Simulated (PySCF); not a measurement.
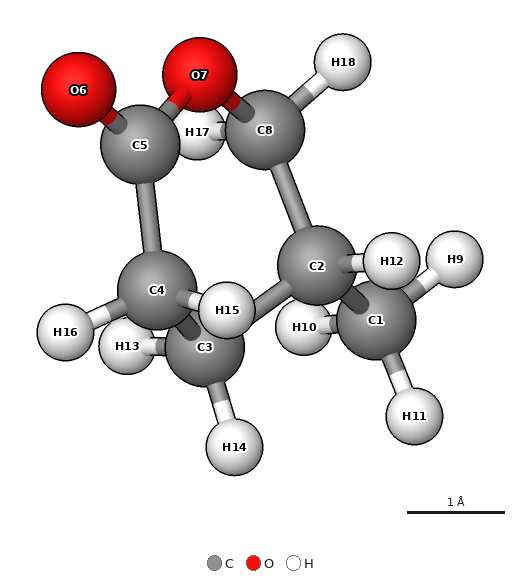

The structure as given in the input (ball-and-stick view, seen at a tilt; atoms are numbered from 1 in the order of the input).

**NMR shielding calculation, with input and output: C₆H₁₀O₂**

The run: NMR shielding calculation of C₆H₁₀O₂. Method and program: GIAO BLYP/ANO-RCC-VDZP NMR shielding, non-relativistic, gas phase (PySCF 2.14.0).

The geometry comes from this level: GFN2-xTB. Figures and captions count atoms from 1; the log counts them from 0 in places.

**The program's output**
```
coarse grid: 14888 points
cycle   1  E = -384.8176392081  dE =  1.071e+00  |g| = 1.107e+00  |ddm| = 5.932e+00
cycle   2  E = -383.6683786752  dE =  1.149e+00  |g| = 2.540e+00  |ddm| = 3.740e+00
cycle   3  E = -384.9925822171  dE = -1.324e+00  |g| = 6.384e-01  |ddm| = 3.118e+00
cycle   4  E = -385.0777075198  dE = -8.513e-02  |g| = 1.752e-01  |ddm| = 7.905e-01
cycle   5  E = -385.0813576380  dE = -3.650e-03  |g| = 1.028e-01  |ddm| = 2.168e-01
cycle   6  E = -385.0836201470  dE = -2.263e-03  |g| = 1.658e-02  |ddm| = 1.111e-01
cycle   7  E = -385.0836779486  dE = -5.780e-05  |g| = 5.246e-03  |ddm| = 2.017e-02
cycle   8  E = -385.0836844669  dE = -6.518e-06  |g| = 1.433e-03  |ddm| = 7.058e-03
final grid: 143384 points
cycle   9  E = -385.0832735413  dE = -5.957e-05  |g| = 1.173e-02  |ddm| = 6.754e-02
cycle  10  E = -385.0831740444  dE =  9.950e-05  |g| = 2.436e-02  |ddm| = 3.324e-02
cycle  11  E = -385.0832988307  dE = -1.248e-04  |g| = 5.815e-03  |ddm| = 2.563e-02
cycle  12  E = -385.0833056165  dE = -6.786e-06  |g| = 1.131e-03  |ddm| = 5.845e-03
cycle  13  E = -385.0833058458  dE = -2.293e-07  |g| = 3.647e-04  |ddm| = 1.328e-03
cycle  14  E = -385.0833058733  dE = -2.753e-08  |g| = 5.578e-05  |ddm| = 3.901e-04
cycle  15  E = -385.0833058739  dE = -5.983e-10  |g| = 2.582e-05  |ddm| = 8.362e-05
```

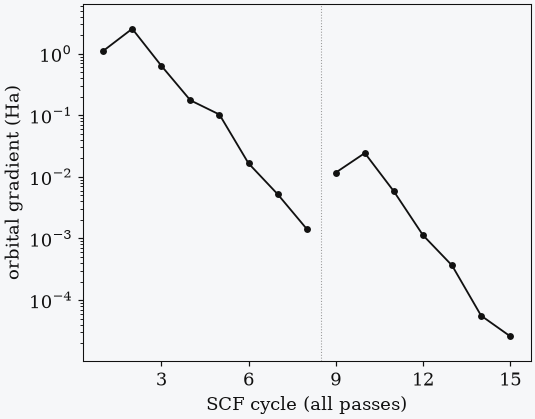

Convergence of the self-consistent field: orbital gradient against the SCF cycle. The dotted line marks the change from a coarse to the final integration grid. The first 8 cycles use a coarse grid, the final grid takes over at cycle 9, and the field converges after 15 cycles in all.

```
converged SCF energy = -385.0833058739

GIAO shielding tensors (ppm)
atom      isotropic    diamagn.    paramagn.     s11        s22        s33       span
  0 C      164.002     237.841     -73.839    150.985    155.244    185.777     34.792
  1 C      146.074     246.119    -100.045    134.638    142.004    161.581     26.944
  2 C      146.253     244.001     -97.748    134.650    138.518    165.592     30.942
  3 C      148.020     244.719     -96.699    131.990    148.278    163.792     31.802
  4 C       21.492     251.847    -230.355    -69.174     53.592     80.059    149.232
  5 O      -90.513     396.996    -487.509   -364.134   -183.699    276.295    640.429
  6 O      117.567     393.658    -276.091    -85.314    205.975    232.040    317.354
  7 C      103.593     243.494    -139.901     73.315     95.813    141.651     68.335
  8 H       30.772      29.194       1.579     26.669     28.411     37.237     10.568
  9 H       31.297      30.851       0.446     28.035     29.419     36.437      8.402
 10 H       30.675      29.677       0.998     26.916     28.540     36.569      9.653
 11 H       29.907      34.729      -4.822     26.505     29.062     34.155      7.650
 12 H       30.399      34.145      -3.746     27.001     30.132     34.065      7.064
 13 H       29.878      32.171      -2.293     25.383     29.575     34.676      9.294
 14 H       29.428      31.544      -2.116     26.069     28.652     33.562      7.493
 15 H       29.216      29.354      -0.138     25.137     28.519     33.993      8.856
 16 H       27.831      33.038      -5.207     23.575     28.756     31.162      7.588
 17 H       27.221      31.061      -3.840     22.627     28.253     30.782      8.155
```

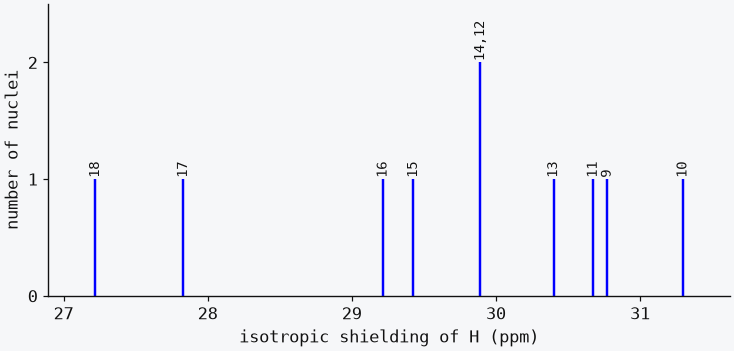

Isotropic shieldings of the hydrogen nuclei in this fixed geometry, labelled by atom number; shielding grows to the right, so chemical shift grows to the left. The least shielded is H18 (27.2 ppm), the most shielded H10 (31.3 ppm).

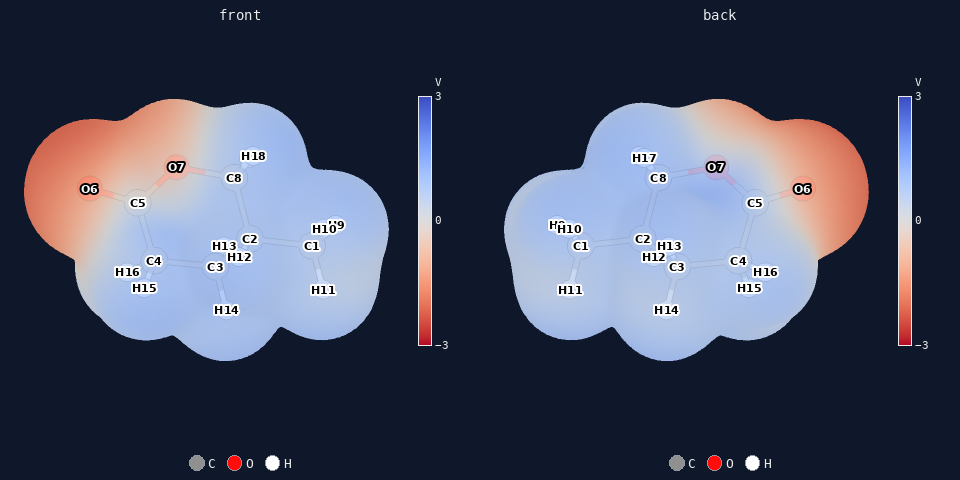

The molecular electrostatic potential painted on the density surface at 0.002 e/bohr³, seen at a tilt and from behind; red is negative and blue positive. Its dipole moment is 4.90 D.

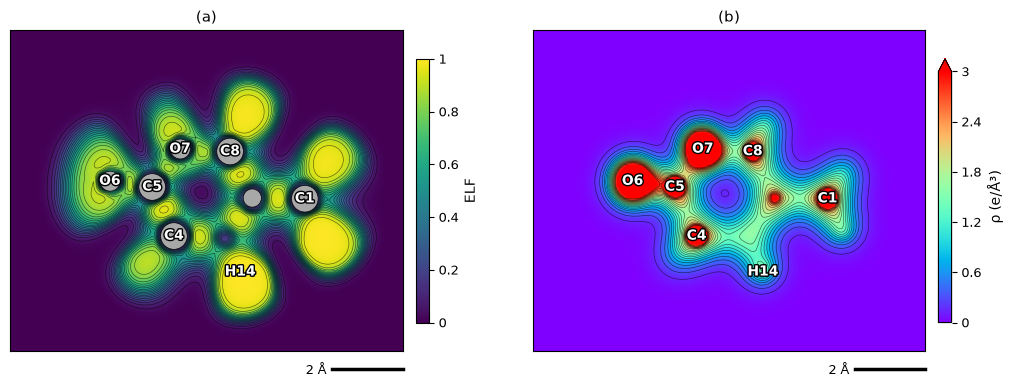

(a) ELF; (b) electron density on the plane of atoms C4, C5 and O7. Grey discs, where drawn, cover atomic cores. C–C (1.52 Å): ρ at the midpoint is about 1.7 e/Å³; the ELF peaks at about 0.95 between the atoms (a shared electron pair). C–O (1.34 Å): ρ is about 2.4 e/Å³ halfway, with its minimum of 2 e/Å³ about 0.5 Å from C; the ELF peaks at about 0.85 between the atoms (a polar covalent bond).

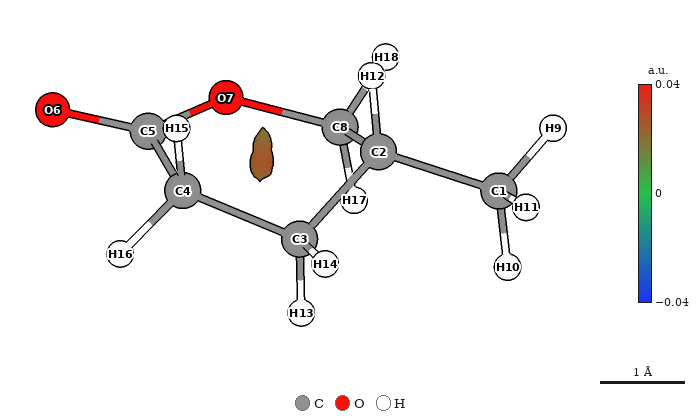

Non-covalent interaction (NCI) plot: the surface where the reduced density gradient is 0.4, for densities under 0.05 a.u., coloured by sign(λ₂)ρ; seen at an oblique angle.

This output came from the following input.

**Input file**
```
{"job": {"kind": "nmr", "xc": "BLYP", "basis": "ANO-RCC-VDZP", "pop": true}, "charge": 0, "multiplicity": 1}
C     -2.152261    -0.168957     0.333974
C     -0.739514     0.106965    -0.165746
C      0.194412    -1.078844     0.062273
C      1.554287    -0.750260    -0.539738
C      2.072476     0.634942    -0.195128
O      3.226849     0.934030    -0.347574
O      1.219306     1.569659     0.235204
C     -0.134928     1.297934     0.569612
H     -2.790123     0.697847     0.181700
H     -2.142233    -0.408308     1.394837
H     -2.581279    -1.010749    -0.203332
H     -0.773782     0.331322    -1.237611
H      0.292438    -1.261055     1.135236
H     -0.209361    -1.983680    -0.395426
H      1.497914    -0.783351    -1.632642
H      2.316724    -1.469871    -0.237833
H     -0.184591     1.126766     1.653140
H     -0.675093     2.221927     0.344074
```

The first line tells a small driver script what to run in PySCF; the rest is the geometry in Å.

Launched with:
```bash
OMP_NUM_THREADS=1 python <driver script> task.json out
```

**Key numbers**

```json
{"quantity": "outcome", "value": "converged"}
{"quantity": "total energy", "value": "−385.083306 hartree"}
{"quantity": "HOMO", "value": "−5.72 eV"}
{"quantity": "LUMO", "value": "−0.75 eV"}
{"quantity": "dipole moment", "value": "4.90 D"}
{"quantity": "isotropic shielding, C", "value": "21.5 to 164.0 ppm"}
{"quantity": "isotropic shielding, O", "value": "−90.5 to 117.6 ppm"}
{"quantity": "isotropic shielding, H", "value": "27.2 to 31.3 ppm"}
{"quantity": "hardware", "value": "1 CPU thread, shared host"}
{"quantity": "wall time", "value": "2.3 min"}
{"quantity": "peak memory", "value": "0.92 GiB"}
```

**Remarks**

Settings chosen away from the usual ones: BLYP/ANO-RCC-VDZP.

Hardware used: one thread of Arm Neoverse V1. The machine was shared with other jobs.
